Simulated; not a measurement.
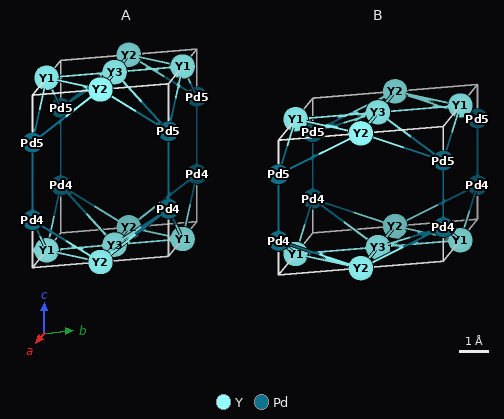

Two geometries of solid Y$_{3}$Pd$_{2}$ (built on the random type) (coarse preliminary run), drawn at one scale. One is the start of a relaxation, the other its converged end. Style: ball-and-stick. Shown: the cell of the calculation, slightly off an axis.

Theory: DFT PBE, scalar-relativistic, plane waves, PAW. (plane-wave cutoff 420 eV; k-point mesh 6 × 6 × 4; occupations gaussian; smearing width 0.1 eV; no spin polarisation; cell and atoms relaxed; force threshold 0.04 eV/Å; at most 70 steps)

Which of the two is the end point?

Answer. Structure B is the relaxed one. Case: random cell with space group P6/mmm (No. 191). After 8 accepted moves (11 points after the start) the energy has fallen by 1016 meV per atom. The largest force component goes from 0.082 to 0.0054 eV/Å. The pressure goes from 14.45 to −0.04 GPa. The line search rejected the trial step at point 6 of the run. The SCF was repeated twice at an unchanged geometry on a basis and grid sized afresh for the cell, which shifted the energy by 26.2 meV per atom at most. The largest moves relative to the cell, 0.11 Å, are those of Pd4 and Pd5. Pd4 goes along −c. Y stays in place. Cell: a = b 5.049 → 6.115 Å (+21.1 %), c 6.264 → 4.893 Å (−21.9 %). Volume +14.6 %. Some distances before and after: Pd4–Pd5 3.448 → 2.474 Å, Y1–Y2 2.525 → 3.058 Å, Pd4–Pd5 (another image) 2.816 → 2.419 Å, Y1–Pd4 3.057 → 3.298 Å. New bonds form: Pd4–Pd5 (3.45 → 2.47 Å). The space group stays P6/mmm (No. 191). The run took 100 s on 1 thread of Arm Neoverse V1 (shared host), peak memory 0.45 GiB.
